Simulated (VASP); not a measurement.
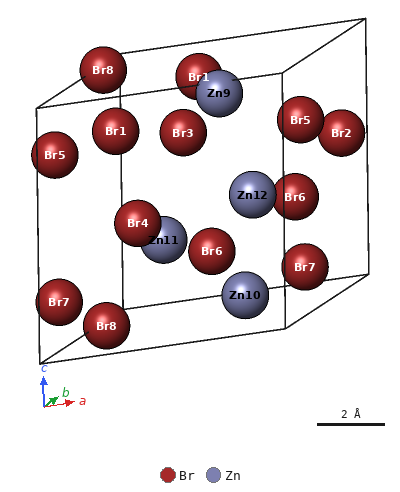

*The input geometry (spheres-only view of the cell of the calculation, seen slightly off an axis; atoms are numbered from 1 in the order of the input).*

Single-point calculation, with input and output: ZnBr$_{2}$ (part 1 of 2)

System: ZnBr$_{2}$ (disordered cell, 12 atoms in the cell).
Method: Kohn-Sham DFT of a periodic cell, PBE, VASP PAW PBE potentials, recommended, no spin polarisation (VASP 6.6.1).

OSZICAR:
```
N       E                     dE             d eps       ncg     rms          rms(c)
DAV:   1     0.883845098094E+03    0.88385E+03   -0.44169E+04  1024   0.160E+03
DAV:   2     0.122825047326E+03   -0.76102E+03   -0.73176E+03  1096   0.367E+02
DAV:   3    -0.124267410048E+02   -0.13525E+03   -0.13123E+03  1208   0.151E+02
DAV:   4    -0.196005849269E+02   -0.71738E+01   -0.70740E+01  1152   0.344E+01
DAV:   5    -0.197109925272E+02   -0.11041E+00   -0.11034E+00  1144   0.435E+00    0.109E+01
RMM:   6    -0.157355859056E+02    0.39754E+01   -0.69298E+00  1074   0.989E+00    0.681E+00
RMM:   7    -0.155671957785E+02    0.16839E+00   -0.90855E-01  1148   0.547E+00    0.371E+00
RMM:   8    -0.155382162084E+02    0.28980E-01   -0.22683E-01  1200   0.171E+00    0.242E+00
RMM:   9    -0.154813674614E+02    0.56849E-01   -0.10108E-01  1126   0.114E+00    0.865E-01
RMM:  10    -0.154793486438E+02    0.20188E-02   -0.24438E-02  1193   0.552E-01    0.434E-01
RMM:  11    -0.154787543503E+02    0.59429E-03   -0.58548E-03  1217   0.257E-01    0.231E-01
RMM:  12    -0.154789504399E+02   -0.19609E-03   -0.18750E-03  1233   0.156E-01    0.565E-02
RMM:  13    -0.154789909403E+02   -0.40500E-04   -0.33341E-04  1240   0.654E-02    0.225E-02
RMM:  14    -0.154789964267E+02   -0.54864E-05   -0.66083E-05  1220   0.285E-02    0.122E-02
RMM:  15    -0.154790028001E+02   -0.63734E-05   -0.18242E-05  1197   0.176E-02    0.526E-03
RMM:  16    -0.154790050629E+02   -0.22628E-05   -0.66718E-06  1230   0.920E-03    0.301E-03
RMM:  17    -0.154790052857E+02   -0.22274E-06   -0.13592E-06  1185   0.467E-03    0.194E-03
RMM:  18    -0.154790052093E+02    0.76338E-07   -0.44991E-07   907   0.286E-03
   1 F= -.15479005E+02 E0= -.15300498E+02  d E =-.357014E+00
```

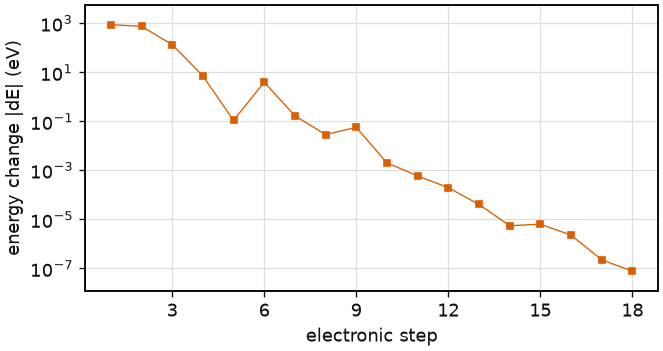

*Convergence of the self-consistent field: energy change |dE| against the electronic step.*

It takes 18 electronic steps. The density is held fixed in the first few steps, and dE rises again when its update begins.

Parts of OUTCAR:
```
EDIFF = 1E-7
   ENCUT = 520
   GGA = PE
   ISIF = 2
   ISMEAR = -1
   LASPH = True
   LREAL = False
   NELM = 100
   PREC = Accurate

 ion  position               nearest neighbor table
   1  0.329  0.975  0.870-
   2  0.956  0.825  0.595-
   3  0.452  0.420  0.753-
   4  0.274  0.386  0.430-  11 2.80
   5  0.980  0.271  0.763-
   6  0.698  0.021  0.340-
   7  0.997  0.251  0.189-
   8  0.046  0.667  0.001-
   9  0.729  0.041  0.949-
  10  0.649  0.555  0.061-
  11  0.245  0.776  0.286-   4 2.80
  12  0.672  0.593  0.443-

  LATTYP: Found a triclinic cell.
 ALAT       =     6.5194415726
 B/A-ratio  =     2.0124081635
 C/A-ratio  =     1.5603686660
 COS(alpha) =     0.0111671991
 COS(beta)  =     0.6158491084
 COS(gamma) =     0.6679951413

  Lattice vectors:

 A1 = (  -1.5340300000,  -6.3350510000,   0.1303810000)
 A2 = (  -7.5918140000,  -7.0143800000,   8.0803090000)
 A3 = (  -3.0016630000,  -5.8796560000,  -7.7397770000)

Analysis of symmetry for initial positions (statically):
=====================================================================
 Subroutine PRICEL returns:
 Original cell was already a primitive cell.

 Routine SETGRP: Setting up the symmetry group for a
 triclinic supercell.

 Subroutine GETGRP returns: Found  1 space group operations
 (whereof  1 operations were pure point group operations)
 out of a pool of  2 trial point group operations.

The static configuration has the point symmetry C_1 .

Analysis of symmetry for dynamics (positions and initial velocities):
=====================================================================
 Subroutine PRICEL returns:
 Original cell was already a primitive cell.

 Routine SETGRP: Setting up the symmetry group for a
 triclinic supercell.

 Subroutine GETGRP returns: Found  1 space group operations
 (whereof  1 operations were pure point group operations)
 out of a pool of  2 trial point group operations.

The dynamic configuration has the point symmetry C_1 .

 Subroutine INISYM returns: Found  1 space group operations
 (whereof  1 operations are pure point group operations),
 and found     1 'primitive' translations

----------------------------------------------------------------------------------------

                                     Primitive cell

  volume of cell :     372.8053

  direct lattice vectors                    reciprocal lattice vectors
     7.525417000  0.223934000 -0.079770000     0.133577715 -0.032897629 -0.026813245
     1.534030000  6.335051000 -0.130381000    -0.004629948  0.159180400  0.010074134
     1.467633000 -0.455395000  7.870158000     0.001277209  0.002303620  0.126957373

  length of vectors
     7.529170652  6.519441573  8.018772860     0.140157804  0.159566050  0.126984694

  position of ions in fractional coordinates (direct lattice)
     0.329325257  0.974921475  0.870447393
     0.956022656  0.825332129  0.595125353
     0.451658203  0.420434584  0.752946695
     0.274017656  0.386212698  0.429934467
     0.979827549  0.271457578  0.762529895
     0.698229832  0.020500079  0.340127684
     0.997091268  0.250680601  0.188616538
     0.046003897  0.666686956  0.001277362
     0.729448346  0.040603790  0.949003318
     0.649267608  0.554595912  0.060950345
     0.244500478  0.776348938  0.286325250
     0.671971847  0.592803537  0.443175666

  ion indices of the primitive-cell ions
   primitive index   ion index
                 1           1
                 2           2
                 3           3
                 4           4
                 5           5
                 6           6
                 7           7
                 8           8
                 9           9
                10          10
                11          11
                12          12

----------------------------------------------------------------------------------------

 KPOINTS: k-points

Automatic generation of k-mesh.
 Grid dimensions read from file:
 generate k-points for:    2    3    2

 Generating k-lattice:

  Cartesian coordinates                     Fractional coordinates (reciprocal lattice)
     0.066788857 -0.016448815 -0.013406623     0.500000000 -0.000000000 -0.000000000
    -0.001543316  0.053060133  0.003358045    -0.000000000  0.333333333  0.000000000
     0.000638605  0.001151810  0.063478686     0.000000000  0.000000000  0.500000000

  Length of vectors
     0.070078902  0.053188683  0.063492347

  Shift w.r.t. Gamma in fractional coordinates (k-lattice)
     0.000000000  0.000000000  0.000000000

 Subroutine IBZKPT returns following result:
 ===========================================

 Found      8 irreducible k-points:

 Following reciprocal coordinates:
            Coordinates               Weight
  0.000000  0.000000  0.000000      1.000000
  0.500000 -0.000000 -0.000000      1.000000
 -0.000000  0.333333  0.000000      2.000000
  0.500000  0.333333 -0.000000      2.000000
  0.000000  0.000000  0.500000      1.000000
  0.500000  0.000000  0.500000      1.000000
 -0.000000  0.333333  0.500000      2.000000
  0.500000  0.333333  0.500000      2.000000
   k-points           NKPTS =      8   k-points in BZ     NKDIM =      8   number of bands    NBANDS=     64
   number of dos      NEDOS =    301   number of ions     NIONS =     12
   total plane-waves  NPLWV = 161280
   dimension x,y,z NGX =    56 NGY =   48 NGZ =   60
   dimension x,y,z NGXF=   112 NGYF=   96 NGZF=  120
   ions per type =               8   4
   NGX,Y,Z   is equivalent  to a cutoff of  12.36, 12.24, 12.44 a.u.
   NGXF,Y,Z  is equivalent  to a cutoff of  24.73, 24.48, 24.88 a.u.
 SYSTEM =  unknown system
   PREC   = accura    normal or accurate (medium, high low for compatibility)
   ISTART =      0    job   : 0-new  1-cont  2-samecut
   ICHARG =      2    charge: 1-file 2-atom 10-const
   ISPIN  =      1    spin polarized calculation?
   LNONCOLLINEAR =      F non collinear calculations
   LSORBIT =      F    spin-orbit coupling
   LASPH  =      T    aspherical Exc in radial PAW
   ENCUT  =  520.0 eV  38.22 Ry    6.18 a.u.  14.00 12.12 14.91*2*pi/ulx,y,z
   NELM   =    100;   NELMIN=  2; NELMDL= -5     # of ELM steps
   EDIFF  = 0.1E-06   stopping-criterion for ELM
   LREAL  =      F    real-space projection
   EDIFFG = 0.1E-05   stopping-criterion for IOM
   NSW    =      0    number of steps for IOM
   IBRION =     -1    ionic relax: 0-MD 1-quasi-New 2-CG
   NFREE  =      0    steps in history (QN), initial steepest desc. (CG)
   ISIF   =      2    stress and relaxation
   ISYM   =      2    0-nonsym 1-usesym 2-fastsym
   POTIM  = 0.5000    time-step for ionic-motion
   TEBEG  =    0.0;   TEEND  =   0.0 temperature during run
   PSTRESS=    0.0 pullay stress
   NELECT =     104.0000    total number of electrons
   NUPDOWN=      -1.0000    fix difference up-down
   EMIN   =  10.00;   EMAX   =-10.00  energy-range for DOS
   EFERMI =   0.00;   METHOD = LEGACY
   ISMEAR =    -1;   SIGMA  =   0.10  broadening in eV -4-tet -1-fermi 0-gaus
   EFERMI_NEDOS =   21; number of points for ismear=-14 and -15
   IALGO  =     68    algorithm
   IMIX   =      4    mixing-type and parameters
     AMIX     =   0.40;   BMIX     =  1.00
     AMIX_MAG =   1.60;   BMIX_MAG =  1.00
  volume/ion in A,a.u.               =      31.07       209.65
  Fermi-wavevector in a.u.,A,eV,Ry     =   1.069692  2.021424 15.568332  1.144240
  Thomas-Fermi vector in A             =   2.205379
   LORBIT       =      0    0 simple, 1 ext, 2 COOP (PROOUT), +10 PAW based schemes
   GGA     = PE    functional components
   LHFCALC =     F    Hartree Fock is set to
   AEXX    =    0.0000 exact exchange contribution
   IVDW    =     0    specifies the selected vdW correction
   LEPSILON=     F    determine dielectric tensor
   LRPA    =     F    only Hartree local field effects (RPA)
 non-spin polarized calculation
 RMM-DIIS sequential band-by-band and
  energy-cutoff  :      520.00
  volume of cell :      372.81
 maximum number of plane-waves:     10050
 NGX is ok and might be reduce to    56
   NGX = 27   NGY = 25   NGZ = 29

 number of electron     103.9999997 magnetization

 Free energy of the ion-electron system (eV)
  ---------------------------------------------------
  ext. energy  EPLUGINS =         0.00000000
  ---------------------------------------------------
  free energy    TOTEN  =       -15.47900521 eV

  energy without entropy =      -15.12199146  energy(sigma->0) =      -15.30049834

 E-fermi :  -0.0631     XC(G=0):  -8.2584     alpha+bet : -5.7137

 val. band max:       -0.0702281580   @ k =  -0.0000   0.3333   0.5000
 cond. band min:      -0.0488692906   @ k =   0.5000   0.3333   0.5000
 fundamental gap:      0.0213588674
 Fermi energy:        -0.0631347647

 k-point     1 :       0.0000    0.0000    0.0000
  band No.  band energies     occupation
      1     -14.5967      2.00000
      2     -14.0847      2.00000
      3     -14.0074      2.00000
      4     -13.8614      2.00000
      5     -13.7612      2.00000
      6     -13.6898      2.00000
      7     -13.4865      2.00000
      8     -13.3686      2.00000
      9      -6.6447      2.00000
     10      -6.6277      2.00000
     11      -6.6273      2.00000
     12      -6.6193      2.00000
     13      -6.6127      2.00000
     14      -6.5874      2.00000
     15      -6.5738      2.00000
     16      -6.5683      2.00000
     17      -6.5645      2.00000
     18      -6.5607      2.00000
     19      -6.5530      2.00000
     20      -6.5372      2.00000
     21      -6.5316      2.00000
     22      -6.5191      2.00000
     23      -6.5091      2.00000
     24      -6.3378      2.00000
     25      -6.3244      2.00000
     26      -6.3157      2.00000
     27      -6.2867      2.00000
     28      -6.2798      2.00000
     29      -4.2874      2.00000
     30      -4.0098      2.00000
     31      -3.8693      2.00000
     32      -3.3778      2.00000
     33      -3.3275      2.00000
     34      -3.0890      2.00000
     35      -2.9652      2.00000
     36      -2.8588      2.00000
     37      -2.6605      2.00000
     38      -2.4333      2.00000
     39      -2.1614      2.00000
     40      -2.0301      2.00000
     41      -1.9226      2.00000
     42      -1.8592      2.00000
     43      -1.5701      2.00000
     44      -1.3208      1.99999
     45      -1.1426      1.99996
     46      -0.9529      1.99973
     47      -0.9329      1.99967
     48      -0.7401      1.99771
     49      -0.4551      1.96106
     50      -0.4276      1.94907
     51      -0.2955      1.82169
     52      -0.1259      1.30385
     53      -0.0330      0.85049
     54       0.6191      0.00218
     55       0.7953      0.00037
     56       0.8986      0.00013
     57       2.9604      0.00000
     58       3.4785      0.00000
     59       3.9967      0.00000
     60       4.2783      0.00000
     61       5.1139      0.00000
     62       5.5244      0.00000
     63       5.7799      0.00000
     64       6.0887      0.00000

 k-point     2 :       0.5000   -0.0000   -0.0000
  band No.  band energies     occupation
      1     -14.5231      2.00000
      2     -14.1805      2.00000
      3     -14.0151      2.00000
      4     -13.8500      2.00000
      5     -13.8002      2.00000
      6     -13.7086      2.00000
      7     -13.4559      2.00000
      8     -13.3249      2.00000
      9      -6.6454      2.00000
     10      -6.6304      2.00000
     11      -6.6216      2.00000
     12      -6.6188      2.00000
     13      -6.6115      2.00000
     14      -6.5876      2.00000
     15      -6.5802      2.00000
     16      -6.5729      2.00000
     17      -6.5631      2.00000
     18      -6.5576      2.00000
     19      -6.5503      2.00000
     20      -6.5413      2.00000
     21      -6.5260      2.00000
     22      -6.5173      2.00000
     23      -6.5120      2.00000
     24      -6.3390      2.00000
     25      -6.3248      2.00000
     26      -6.3171      2.00000
     27      -6.2888      2.00000
     28      -6.2838      2.00000
     29      -4.4521      2.00000
     30      -4.1311      2.00000
     31      -3.4767      2.00000
     32      -3.3211      2.00000
     33      -3.2158      2.00000
     34      -3.1178      2.00000
     35      -2.8707      2.00000
     36      -2.7916      2.00000
     37      -2.6554      2.00000
     38      -2.6362      2.00000
     39      -2.2388      2.00000
     40      -2.0835      2.00000
     41      -1.9584      2.00000
     42      -1.7951      2.00000
     43      -1.7646      2.00000
     44      -1.2601      1.99999
     45      -1.1202      1.99995
     46      -0.8845      1.99946
     47      -0.7119      1.99696
     48      -0.5865      1.98939
     49      -0.5326      1.98188
     50      -0.4055      1.93690
     51      -0.3686      1.90993
     52      -0.1152      1.25437
     53      -0.0272      0.82237
     54       0.3107      0.04647
     55       0.5712      0.00351
     56       0.9407      0.00009
     57       2.9856      0.00000
     58       3.5534      0.00000
     59       4.1278      0.00000
     60       4.2157      0.00000
     61       5.0242      0.00000
     62       5.5217      0.00000
     63       5.5461      0.00000
     64       5.8636      0.00000

 k-point     3 :      -0.0000    0.3333    0.0000
  band No.  band energies     occupation
      1     -14.4721      2.00000
      2     -14.1590      2.00000
      3     -13.9929      2.00000
      4     -13.9159      2.00000
      5     -13.8486      2.00000
      6     -13.6126      2.00000
      7     -13.5123      2.00000
      8     -13.3673      2.00000
      9      -6.6435      2.00000
     10      -6.6306      2.00000
     11      -6.6228      2.00000
     12      -6.6174      2.00000
     13      -6.6123      2.00000
     14      -6.5825      2.00000
     15      -6.5766      2.00000
     16      -6.5733      2.00000
     17      -6.5655      2.00000
     18      -6.5612      2.00000
     19      -6.5546      2.00000
     20      -6.5405      2.00000
     21      -6.5319      2.00000
     22      -6.5168      2.00000
     23      -6.5113      2.00000
     24      -6.3348      2.00000
     25      -6.3210      2.00000
     26      -6.3160      2.00000
     27      -6.2868      2.00000
     28      -6.2818      2.00000
     29      -4.4293      2.00000
     30      -3.9676      2.00000
     31      -3.6461      2.00000
     32      -3.5236      2.00000
     33      -3.3486      2.00000
     34      -3.1123      2.00000
     35      -2.9931      2.00000
     36      -2.7422      2.00000
     37      -2.5690      2.00000
     38      -2.3620      2.00000
     39      -2.1827      2.00000
     40      -2.0634      2.00000
     41      -1.8290      2.00000
     42      -1.6550      2.00000
     43      -1.5194      2.00000
     44      -1.2724      1.99999
     45      -1.1582      1.99996
     46      -1.0469      1.99989
     47      -0.9119      1.99959
     48      -0.7530      1.99798
     49      -0.6676      1.99527
     50      -0.4696      1.96624
     51      -0.3103      1.84425
     52      -0.1732      1.50070
     53      -0.0325      0.84798
     54       0.5619      0.00385
     55       0.6755      0.00124
     56       0.9200      0.00011
     57       3.2149      0.00000
     58       3.8315      0.00000
     59       4.1637      0.00000
     60       4.3918      0.00000
     61       5.0949      0.00000
     62       5.3811      0.00000
     63       5.5457      0.00000
     64       5.8136      0.00000
```

Timing: the PBE single point behind this (12 atoms in its input) took 4.4 min on one MPI rank of Intel Xeon Platinum 8259CL (Skylake/Cascade Lake). Launch command: `mpirun -np 1 vasp_std > vasp.out`. The host was shared with other jobs.
